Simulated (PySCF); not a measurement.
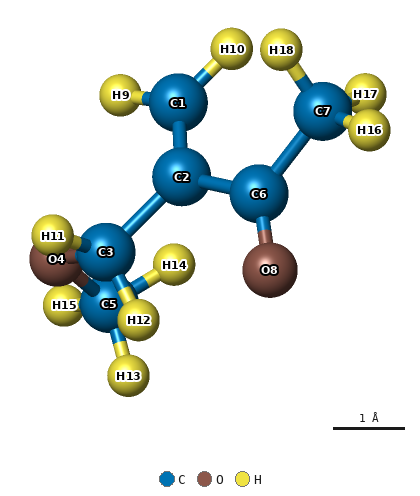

The input geometry (ball-and-stick view, seen at a tilt; atoms are numbered from 1 in the order of the input). Bond lengths as drawn: C–C 1.33 to 1.51 Å, C–H 1.08 to 1.10 Å and C–O 1.21 to 1.41 Å.

## NMR shielding calculation of C6H10O2

The run: NMR shielding calculation of C6H10O2. Method and program: common gauge origin B97-2/6-31++G** NMR shielding, non-relativistic, gas phase (PySCF 2.14.0).

Some settings of this run were made unusual or wrong on purpose. The geometry comes from this level: GFN2-xTB. Figures and captions count atoms from 1; the log counts them from 0 in places.

### Input file
```
{"job": {"kind": "nmr", "xc": "B97-2", "basis": "6-31++G**", "pop": true, "gauge": [2, 0, 0], "scf": {"max_cycle": 72}}, "charge": 0, "multiplicity": 1}
C      0.597973     1.338873     0.226960
C      0.339925     0.048927     0.421527
C     -0.912861    -0.404037     1.140803
O     -1.970559     0.521688     1.104260
C     -2.627102     0.568964    -0.138406
C      1.215774    -1.053986    -0.060261
C      2.616548    -0.679511    -0.475871
O      0.819494    -2.196801    -0.112679
H     -0.086700     2.085378     0.595360
H      1.463366     1.695733    -0.302252
H     -0.680346    -0.549339     2.201419
H     -1.222936    -1.373037     0.723824
H     -3.056018    -0.407711    -0.394404
H     -1.949818     0.875601    -0.943892
H     -3.425599     1.301337    -0.038849
H      3.186235    -1.584418    -0.670623
H      2.581243    -0.083557    -1.385564
H      3.102621    -0.097787     0.302713
```

The first line tells a small driver script what to run in PySCF; the rest is the geometry in Å.

Command:
```bash
OMP_NUM_THREADS=1 python <driver script> task.json out
```

### The program's output
```
final grid: 143384 points
cycle   1  E = -384.7772577887  dE =  1.049e+00  |g| = 9.030e-01  |ddm| = 5.106e+00
cycle   2  E = -384.2826029983  dE =  4.947e-01  |g| = 1.798e+00  |ddm| = 7.201e+00
cycle   3  E = -384.9345673334  dE = -6.520e-01  |g| = 2.352e-01  |ddm| = 6.169e+00
cycle   4  E = -384.9459623784  dE = -1.140e-02  |g| = 9.576e-02  |ddm| = 7.154e-01
cycle   5  E = -384.9476015060  dE = -1.639e-03  |g| = 3.395e-02  |ddm| = 2.773e-01
cycle   6  E = -384.9478568280  dE = -2.553e-04  |g| = 6.998e-03  |ddm| = 1.064e-01
cycle   7  E = -384.9478667236  dE = -9.896e-06  |g| = 3.064e-03  |ddm| = 2.247e-02
cycle   8  E = -384.9478688057  dE = -2.082e-06  |g| = 6.948e-04  |ddm| = 5.469e-03
cycle   9  E = -384.9478689227  dE = -1.170e-07  |g| = 1.945e-04  |ddm| = 3.193e-03
cycle  10  E = -384.9478689312  dE = -8.455e-09  |g| = 3.608e-05  |ddm| = 6.872e-04
cycle  11  E = -384.9478689315  dE = -2.815e-10  |g| = 1.524e-05  |ddm| = 1.720e-04
converged SCF energy = -384.9478689315

GIAO shielding tensors (ppm)
atom      isotropic    diamagn.    paramagn.     s11        s22        s33       span
  0 C      122.140     424.859    -302.719      7.264    117.719    241.436    234.172
  1 C      133.994     527.768    -393.774     16.477    126.595    258.911    242.435
  2 C      187.622     437.288    -249.666    169.131    185.311    208.426     39.295
  3 O      309.026     416.991    -107.965    245.352    314.640    367.085    121.733
  4 C      129.848     248.702    -118.854     73.281     94.958    221.306    148.025
  5 C       92.912     532.683    -439.771      2.346     43.623    232.766    230.420
  6 C      215.902     418.504    -202.602    205.779    214.691    227.237     21.458
  7 O     -280.912     428.143    -709.055   -754.529   -411.604    323.396   1077.925
  8 H       20.401      19.349       1.052    -24.965     20.023     66.145     91.110
  9 H       64.943     163.362     -98.418     22.006     76.623     96.201     74.195
 10 H       37.209      58.571     -21.362    -16.871     25.107    103.391    120.262
 11 H       32.080      44.685     -12.605    -29.991     24.514    101.717    131.708
 12 H       -4.787     -83.986      79.199    -71.678    -28.144     85.461    157.139
 13 H       70.037     175.098    -105.061     -2.041     80.106    132.047    134.087
 14 H      -50.354    -232.462     182.107   -108.152    -96.069     53.158    161.310
 15 H       35.389      44.938      -9.549     12.705     31.645     61.815     49.110
 16 H       56.073     117.594     -61.521     42.169     50.475     75.576     33.407
 17 H       64.846     147.464     -82.618     57.398     58.626     78.514     21.116
```

### Outcome

- outcome: converged
- total energy: −384.947869 hartree
- HOMO: −6.93 eV
- LUMO: −1.78 eV
- dipole moment: 2.68 D
- isotropic shielding, C: 92.9 to 215.9 ppm
- isotropic shielding, O: −280.9 to 309.0 ppm
- isotropic shielding, H: −50.4 to 70.0 ppm
- hardware: 1 CPU thread, shared host
- wall time: 20 s
- peak memory: 0.98 GiB

Some settings of this run were drawn to be unusual or wrong; see gauge = [2, 0, 0]. It converged; results that depend on the unusual settings are not reference values.

Hardware: one thread of Arm Neoverse V1. The machine was shared with other jobs.
